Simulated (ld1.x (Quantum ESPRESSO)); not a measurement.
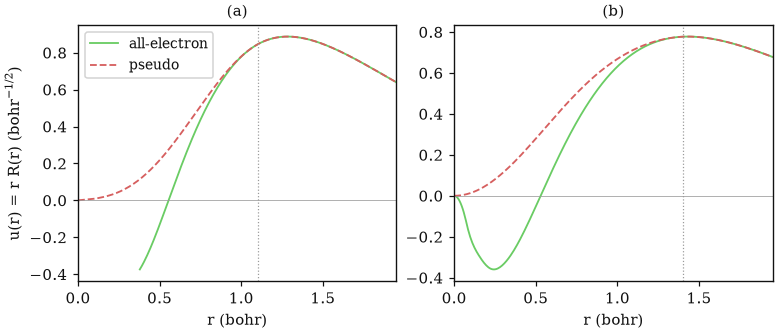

All-electron valence functions (solid) with their pseudo partners (dashed). Dotted lines mark the matching radii. The all-electron curves start outside the innermost oscillations, which aren't drawn.

ld1.x (Quantum ESPRESSO) 7.5, revPBE, scalar-relativistic. The levels are (a) -20.67 eV, (b) -8.56 eV.

> Identify the atom and the shell in each panel.

Chlorine (Cl), core [Ne], valence 3s2 3p5 (neutral): (a) 3s, (b) 3p.

> Are the pseudo-waves norm-conserving?

No. It is an ultrasoft set: the norm inside the radius is free, and the augmentation charge carries the difference.

The calculation behind this took 1.6 s of wall time on one thread (processor not recorded).
